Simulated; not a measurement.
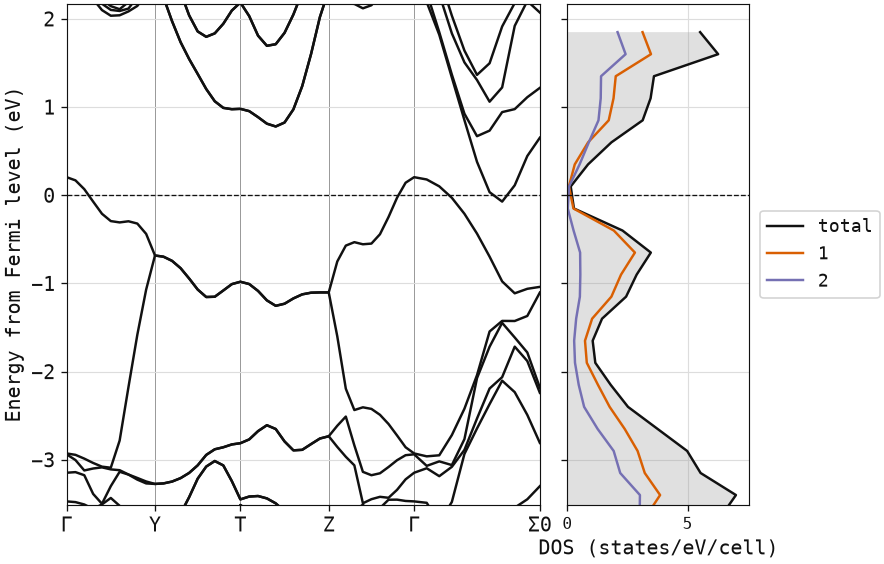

Band structure and density of states. Energies are counted from the Fermi level. The partial curves are projected on Löwdin-orthogonalised atomic shells.

System: Si₂Mo, space group Fddd, 6 atoms in the cell, a structure borrowed from another compound; a = 4.74 Å, b = 4.86 Å, c = 4.74 Å, α = 75.82°, β = 119.81°, γ = 75.82°.

Computed with an electronic-structure code: DFT with r2SCAN, PAW plane waves, no spin polarisation, 7×6×7 k mesh, 500 eV cutoff.

> Assign each number in the legend. The candidates: Mo, Si.

1 is Mo; 2 is Si.

> Is there a gap at the Fermi level?

A metal: bands cross the Fermi level along this path.

The structure was built from a prototype or by substitution, so it need not be a known phase. The cell is at −5 GPa in this functional.

Timing: the run behind this (6 atoms in its input) needed 2.6 min on one thread (processor not recorded). The program was a development build.
